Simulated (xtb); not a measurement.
# GFN2-xTB run of C2H3BeN (BeMe(CN))

Aim: the energy change on altering one bond length of C2H3BeN (BeMe(CN)) at GFN2-xTB, from 2 runs. 

The results are computed with xtb 6.7.1.

10 further runs of the same task are left out: 10 set aside as unsound or not needed.

**1. The structure to begin with**

C2H3BeN has 7 atoms, charge 0, and is taken as a singlet. SMILES: `[CH3][Be][C]#N`. Geometry: a GFN2-xTB relaxation, a rough one for these elements and not checked as a minimum.

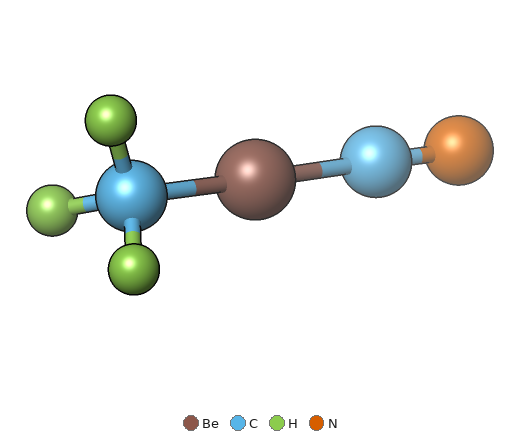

Viewed from a chosen angle; beryllium brown, carbon blue, hydrogen green, nitrogen orange.

**2. Energy and forces at GFN2-xTB**

geom.xyz

```xyz
7
C2H3BeN
Be     0.00922     0.01658    -0.52463
C     -0.00045    -0.01035     1.18913
H      0.74587     0.63324     1.65716
H      0.18575    -0.99646     1.61841
H     -0.94692     0.30353     1.63321
C      0.00131     0.02139    -2.21162
N      0.00522     0.03207    -3.36165
```

On the command line:

```
$ xtb --gfn 2 --json --grad -- geom.xyz > run.log
```

Output (excerpt; [...] marks lines left out):

```text
* xtb version 6.7.1
[...]
          :  # basis functions                  19          :
[...]
          :  # electrons                        18          :
[...]
          :  Hamiltonian                  GFN2-xTB          :
[...]
          :  net charge                          0          :
          :  unpaired electrons                  0          :
[...]
   *** convergence criteria satisfied after 24 iterations ***
[...]
         ::                     SUMMARY                     ::
         :::::::::::::::::::::::::::::::::::::::::::::::::::::
         :: total energy              -9.320933030158 Eh    ::
         :: gradient norm              0.000755479071 Eh/a0 ::
         :: HOMO-LUMO gap              3.763304550126 eV    ::
         ::.................................................::
         :: SCC energy                -9.491451273581 Eh    ::
         :: -> isotropic ES           -0.022635915220 Eh    ::
         :: -> anisotropic ES          0.004381544383 Eh    ::
         :: -> anisotropic XC          0.014185194975 Eh    ::
         :: -> dispersion             -0.001971493349 Eh    ::
         :: repulsion energy           0.170518243423 Eh    ::
         :: add. restraining           0.000000000000 Eh    ::
         :: total charge              -0.000000000000 e     ::
         :::::::::::::::::::::::::::::::::::::::::::::::::::::
[...]
         9        2.0000           -0.3915918             -10.6558 (HOMO)
        10                         -0.2532929              -6.8925 (LUMO)
[...]
     #   Z          covCN         q      C6AA      α(0)
     1   4 Be       1.680     0.477    14.524     8.921
     2   6 C        3.612    -0.289    27.092     7.514
     3   1 H        0.924     0.027     2.627     2.535
     4   1 H        0.924     0.027     2.633     2.537
     5   1 H        0.924     0.027     2.632     2.537
     6   6 C        1.751    -0.069    33.164     9.314
     7   7 N        0.911    -0.200    25.349     7.282
[...]
     #   Z sym  total        # sym  WBO       # sym  WBO       # sym  WBO
 ---------------------------------------------------------------------------
     1   4 Be   2.117 --     2 C    1.002     6 C    0.881     7 N    0.123
     2   6 C    3.892 --     1 Be   1.002     3 H    0.958     5 H    0.958
                             4 H    0.957
     3   1 H    0.999 --     2 C    0.958
     4   1 H    0.999 --     2 C    0.957
     5   1 H    0.999 --     2 C    0.958
     6   6 C    3.800 --     7 N    2.907     1 Be   0.881
     7   7 N    3.041 --     6 C    2.907     1 Be   0.123
 ---------------------------------------------------------------------------
[...]
molecular dipole:
                 x           y           z       tot (Debye)
 q only:        0.006       0.003       0.686
   full:        0.010       0.003       1.313       3.339
molecular quadrupole (traceless):
[...]
          | TOTAL ENERGY               -9.320933030158 Eh   |
          | GRADIENT NORM               0.000755479071 Eh/α |
          | HOMO-LUMO GAP               3.763304550126 eV   |
           -------------------------------------------------
[...]
```

Standard error:

```text
normal termination of xtb
```

Run time: 0.043 s. Hardware: 1 thread of Intel Xeon Platinum 8259CL at 2.50GHz (Skylake/Cascade Lake), shared host.

**3. The distorted shape, same level**

in.coord

```
$coord angs
     0.4824890    -0.1403710    -0.7466860  Be
     0.4728190    -0.1673010     0.9670740  C
     1.2191390     0.4762890     1.4351040  H
     0.6590190    -1.1534110     1.3963540  H
    -0.9469200     0.3035300     1.6332100  H
     0.4745790    -0.1355610    -2.4336760  C
     0.4784890    -0.1248810    -3.5837060  N
$end
```

On the command line:

```
$ xtb in.coord --json --grad --gfn 2 | tee xtb.out
```

Output (excerpt; [...] marks lines left out):

```text
* xtb version 6.7.1
[...]
          :  # basis functions                  19          :
[...]
          :  # electrons                        18          :
[...]
          :  Hamiltonian                  GFN2-xTB          :
[...]
          :  net charge                          0          :
          :  unpaired electrons                  0          :
[...]
   *** convergence criteria satisfied after 35 iterations ***
[...]
         ::                     SUMMARY                     ::
         :::::::::::::::::::::::::::::::::::::::::::::::::::::
         :: total energy              -9.256117312931 Eh    ::
         :: gradient norm              0.093433269422 Eh/a0 ::
         :: HOMO-LUMO gap              3.671414958203 eV    ::
         ::.................................................::
         :: SCC energy                -9.409835808313 Eh    ::
         :: -> isotropic ES           -0.026451961461 Eh    ::
         :: -> anisotropic ES          0.005717656826 Eh    ::
         :: -> anisotropic XC          0.014898572104 Eh    ::
         :: -> dispersion             -0.002372148687 Eh    ::
         :: repulsion energy           0.153718495382 Eh    ::
         :: add. restraining           0.000000000000 Eh    ::
         :: total charge               0.000000000000 e     ::
         :::::::::::::::::::::::::::::::::::::::::::::::::::::
[...]
         9        2.0000           -0.3951907             -10.7537 (HOMO)
        10                         -0.2602687              -7.0823 (LUMO)
[...]
     #   Z          covCN         q      C6AA      α(0)
     1   4 Be       1.680     0.479    14.508     8.916
     2   6 C        2.742    -0.222    33.905     9.534
     3   1 H        0.924     0.035     2.519     2.482
     4   1 H        0.924     0.034     2.523     2.484
     5   1 H        0.055    -0.065    11.153     6.105
     6   6 C        1.751    -0.066    33.073     9.301
     7   7 N        0.911    -0.196    25.246     7.267
[...]
molecular dipole:
                 x           y           z       tot (Debye)
 q only:        0.243      -0.075       0.529
   full:        0.332      -0.105       1.190       3.151
molecular quadrupole (traceless):
[...]
          | TOTAL ENERGY               -9.256117312931 Eh   |
          | GRADIENT NORM               0.093433269422 Eh/α |
          | HOMO-LUMO GAP               3.671414958203 eV   |
           -------------------------------------------------
[...]
```

Standard error:

```text
normal termination of xtb
```

It took 0.046 s on 1 thread of Intel Xeon Platinum 8259CL at 2.50GHz (Skylake/Cascade Lake), shared host.

**4. Results**

Level: GFN2-xTB.

```
                                                         quantity         value
                                        first shape: total energy   -9.32093 Eh
                                       first shape: dipole moment        3.34 D
                                         first shape: HOMO energy     -10.66 eV
                                         first shape: LUMO energy      -6.89 eV
                                       first shape: HOMO–LUMO gap       3.76 eV
                                   first shape: dispersion energy  -5.18 kJ/mol
                            first shape: largest force on an atom    0.027 eV/Å
                      first shape: mean polarisability (D4 model)    40.6 bohr³
                                    distorted shape: total energy   -9.25612 Eh
                                   distorted shape: dipole moment        3.15 D
                                     distorted shape: HOMO energy     -10.75 eV
                                     distorted shape: LUMO energy      -7.08 eV
                                   distorted shape: HOMO–LUMO gap       3.67 eV
                               distorted shape: dispersion energy  -6.23 kJ/mol
                        distorted shape: largest force on an atom    3.995 eV/Å
                  distorted shape: mean polarisability (D4 model)    46.1 bohr³
energy change with the C2–H5 bond stretched from 1.092 to 1.637 Å      1.764 eV
```

What this shows: With the C2–H5 bond stretched from 1.092 to 1.637 Å the energy rises by 1.76 eV (170 kJ/mol). Mulliken charges (first shape) run from -0.29 on C2 to +0.48 on Be1. Mulliken charges (distorted shape) run from -0.22 on C2 to +0.48 on Be1.
